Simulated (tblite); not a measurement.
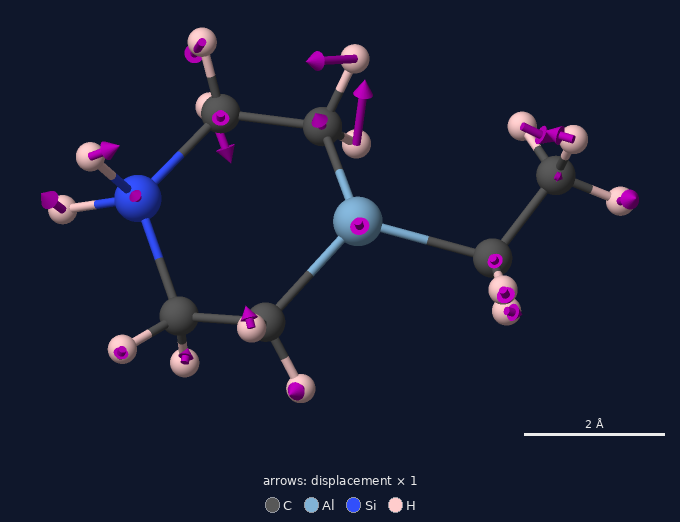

This is a relaxation of C6H15AlSi. The starting structure is drawn; purple arrows show the displacements, at their true length. The two geometries are superimposed by the best rigid fit.

Style: ball-and-stick. Shown at a tilt.

Level of theory: GFN2-xTB geometry optimisation, gas phase in tblite 0.8.0. 

Q: Atoms of which element are displaced furthest, and by how much?

A: Hydrogen: up to 1.05 Å, against 0.39 Å for aluminium.

Q: What happened in the run?

A: The largest move after the best rigid fit is that of an H atom, 1.05 Å. By element the largest moves are H 1.05 Å, Al 0.39 Å, C 0.31 Å, Si 0.19 Å. Some distances before and after: Al–Si 3.291 → 3.383 Å, C–Si 1.818 → 1.905 Å, C–C 1.485 → 1.543 Å, Al–C 1.969 → 2.008 Å. Bond angles that change, for instance: C–Si–C 119.0° → 109.0°, C–Al–C 116.2° → 123.5°, Si–C–C 119.7° → 113.0°. Among other motions, torsion angles change about C–C by about 65°, C–Si by about 45°, C–C by about 30°. The energy falls by 97.7 kJ/mol in 157 geometry steps. The run took 6.2 s on 1 thread of Intel(R) Xeon(R) Processor @ 2.50GHz, on a shared host.
